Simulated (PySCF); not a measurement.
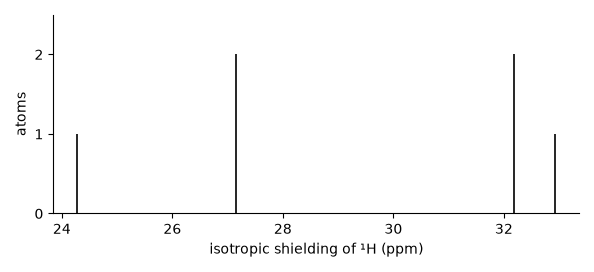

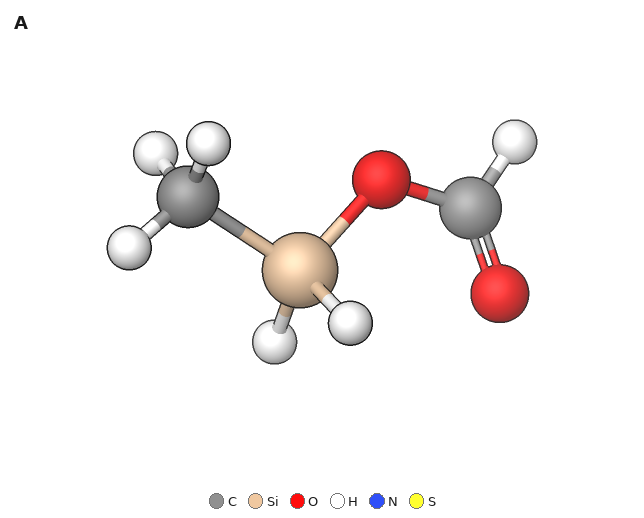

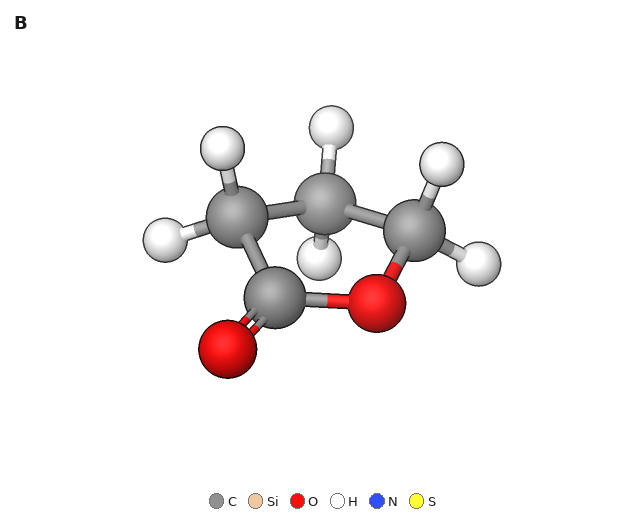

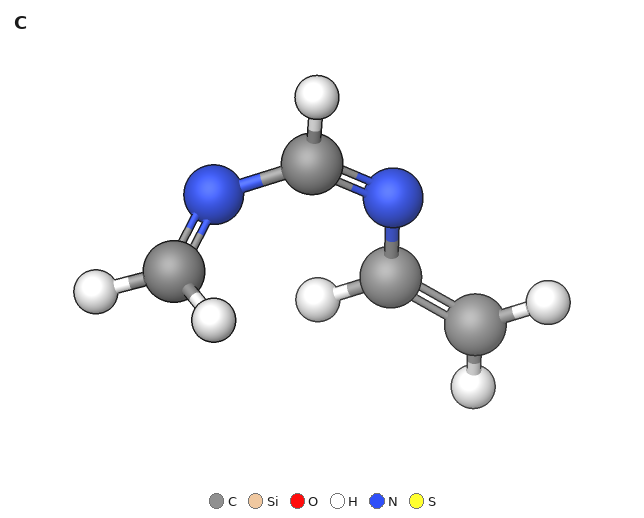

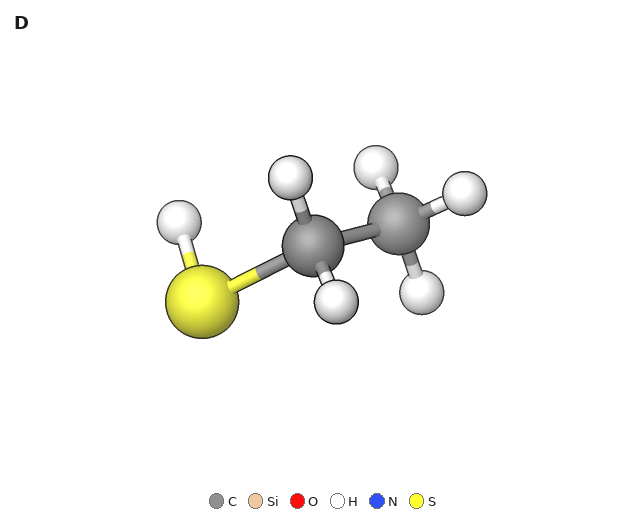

The sticks are computed shieldings of one of the molecules, for one fixed geometry (PBE0-D3(BJ)/def2-SVP) with near-equal lines merged to their mean. Low shielding means a high chemical shift. Method: GIAO PBE0/pcSseg-0 NMR shielding, non-relativistic, gas phase (PySCF 2.14.0).

### Match the spectrum to a structure.

A, `C[SiH2]OC=O`. Its 6 H atoms give lines at 24.28, 27.16 (2 atoms), 32.18 (2 atoms), 32.93 ppm.

Timing: 4 timed runs behind this (PBE0/pcSseg-0 NMR shielding; inputs of 9 to 12 atoms) needed 2 to 4.3 s of wall time each, on one thread (processor not recorded).
